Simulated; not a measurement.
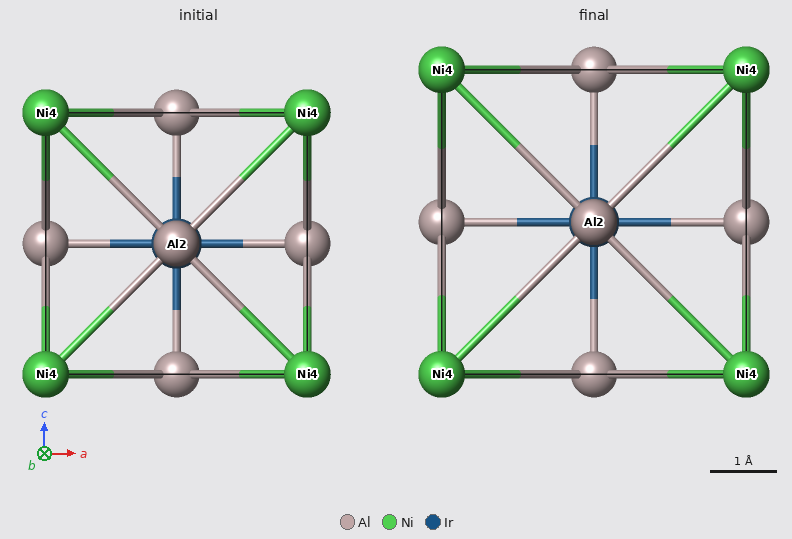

The structure of solid Al$_{3}$NiIr (a generated structure, set up in Pm-3m) (coarse preliminary run) before (left) and after (right) a relaxation, at one scale.

A ball-and-stick model of the cell of the calculation, seen along the b axis.

The calculation used DFT PBE, scalar-relativistic, plane waves, PAW. (plane-wave cutoff 420 eV; k-point mesh 4 × 4 × 4; occupations gaussian; smearing width 0.1 eV; collinear spin; cell and atoms relaxed; force threshold 0.04 eV/Å; at most 70 steps)

What changed between the two?

Over 6 accepted moves (8 points after the start) the energy falls by 1552 meV per atom. All forces vanish by symmetry, so only the cell relaxes. The pressure goes from 97.77 to 0.03 GPa. At 2 points the geometry stayed and the basis and grid were re-selected for the new cell (energy shift of 44.0 meV per atom at most each time). The atoms keep their places relative to the cell (all moves are under 0.005 Å). The drawn cell changes as follows: a = b = c 4.007 → 4.664 Å (+16.4 %); the volume changes by +57.7 %. Among the contacts that change: Al–Ni 2.833 → 3.298 Å, Al–Ir 2.003 → 2.332 Å. The space group stays Pm-3m (No. 221). The program noted that the starting moments weren't kept. The run may lie on a higher electronic state than the lowest, so the end point isn't shown to be the ground-state structure.

Limits of the set-up: the k-point mesh is coarse for a cell with partly filled bands.

Cost: the PBE cell relaxation behind this (5 atoms in its input) took 45 s on one thread of Arm Neoverse V1, with a peak memory of 0.39 GiB. Command: `dft run input.yaml --threads 1 --pin off --max-ram 2560MiB --backend cpu --events-out ev --progress --plain --runs-dir out`. The host was shared, so the time is rough. The program was a development build.
